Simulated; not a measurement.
# BSiH2ClO: single-point calculation

The run: single-point calculation of BSiH2ClO. Method and program: CAM-B3LYP/def2-SVP, RKS.

The geometry was optimised with B3LYP/def2-SVP.

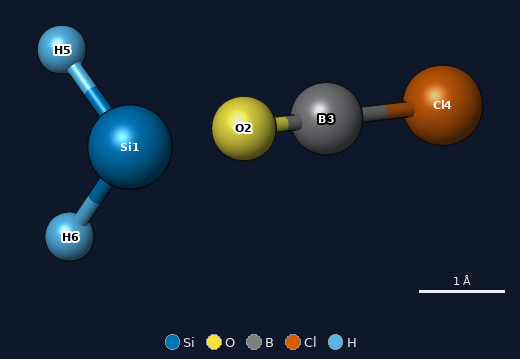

The input geometry (ball-and-stick view, seen at a tilt; atoms are numbered from 1 in the order of the input).

## Results in brief

- outcome: converged
- total energy: −850.643983 hartree
- basis functions: 74
- SCF solution under orbital rotations: stable
- hardware: 1 thread of Arm Neoverse V2, 24 GiB of memory available, shared host
- wall time: 1.8 s
- peak memory: 0.14 GiB

## Input file
```yaml
crystal:
  periodic: [false, false, false]
  atoms:
    - symbol: Si
      position_ang: [-0.808077, 0.894416, 0.697169]
    - symbol: O
      position_ang: [0.365014, -0.450115, -0.329766]
    - symbol: B
      position_ang: [0.980303, -1.411479, -0.739948]
    - symbol: Cl
      position_ang: [1.816662, -2.764162, -1.274520]
    - symbol: H
      position_ang: [0.334655, 1.907130, 0.570429]
    - symbol: H
      position_ang: [-1.426157, 1.299310, -0.645064]
basis:
  gaussian:
    orbitals: def2-SVP
hamiltonian:
  xc: {name: CAM-B3LYP}
```

Launched with:
```bash
dft run input.yaml --threads 1 --pin off --max-ram 3480MiB --events-out events.jsonl --progress --plain --runs-dir runs
```

## Output
```
Functional definition: CAM-B3LYP
  name "CAM-B3LYP"
  parameter alpha = 0.19
  parameter beta = 0.46
  parameter omega = 0.33/bohr
  parameter ac = 0.81
  exchange = (1 - alpha - beta)*b88_x + beta*b88_x_sr(omega) + alpha*exact_x + beta*exact_x_lr(omega)
  correlation = (1 - ac)*vwn5_c + ac*lyp_c
703 factors; integrals over basis functions are off by at most 8.8e-4 eV
253 factors; integrals over basis functions are off by at most 9.0e-6 eV
mean field evaluation 1: about -23142.9610 eV, gradient 4.6e1 eV
mean field evaluation 2: about -23132.9895 eV, gradient 8.8e1 eV
mean field evaluation 4: about -23147.1126 eV, gradient 8.2e-1 eV
mean field evaluation 8: about -23147.2019 eV, gradient 5.7e-2 eV
mean field evaluation 16: about -23147.2019 eV, gradient 5.2e-5 eV
mean field -23147.20186681 eV, -850.6439788684 hartree, gradient 5.2e-5 eV, S^2 0.000000; 0 other end points of the search recorded, 0 dependent functions left out
reference -23147.20198670 eV, -850.6439832742 hartree; 23, 23 occupied and 51, 51 virtual orbitals, 703 factors
Total energy: -23147.20198670 eV, -850.6439832742 hartree
```
